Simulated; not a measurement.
# States layer by layer in Sr/Pt(110)

The density of states of Sr/Pt(110), projected onto the atoms of each layer (PBE, 4 × 6 k-points in the plane). Symbols along the top name the layers, the dashed line is the Fermi level. The brightest or darkest 1 % of values share one colour.

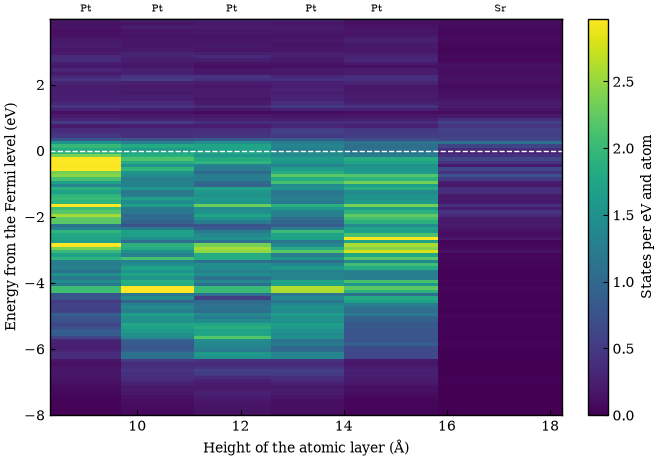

Within 1 eV of the Fermi level the Pt layer at 9.0 Å has the most states, 1.72 per eV and atom, and the Sr layer at 17.0 Å the fewest, 0.51. There is one Sr atom to 21.7 Å² of surface. Sr sits on the upper face alone. The lower face is bare. Spin–orbit coupling is left out.

Values given without a source come from calculations.

The run (relaxation of atoms and DOS, PBE, SrPt10, 22 atoms, k-mesh 4×6×1, cutoff 420 eV) took 13 min on 4 threads of Arm Neoverse V2, shared host.
